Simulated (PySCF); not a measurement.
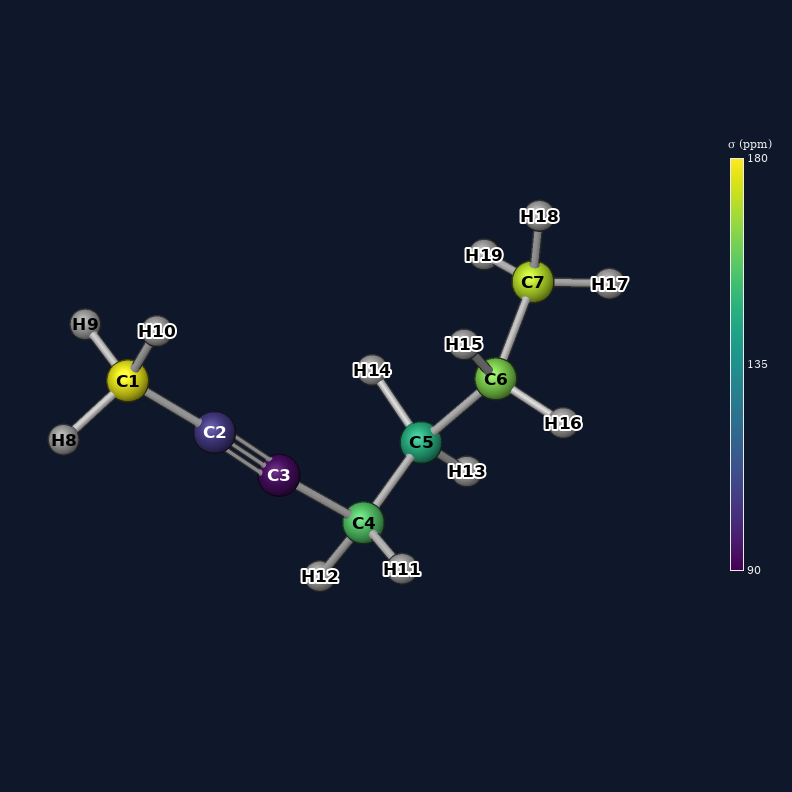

Atoms are coloured by their isotropic NMR shieldings (C only, the others grey). Geometry: a frame of a GFN2-xTB molecular-dynamics simulation, not a minimum. Properties computed with GIAO PBE0/pcSseg-1 NMR shielding, non-relativistic, gas phase (PySCF 2.14.0).

> Which C atom is the most shielded (lowest chemical shift)?

C1 (176.6 ppm).

> Which C atom is the least shielded (highest chemical shift)?

C3 (93.0 ppm).

> How wide is the range of C shifts?

83.6 ppm.

Give the isotropic NMR shieldings of the C atoms atom by atom.

```tsv
atom	σ (ppm)
C1	176.6
C2	105.4
C3	93.0
C4	155.9
C5	146.6
C6	162.5
C7	170.3
```

Run time: the PBE0/pcSseg-1 NMR shielding run behind this (19 atoms in its input) needed 50 s of wall time on one thread (processor not recorded).
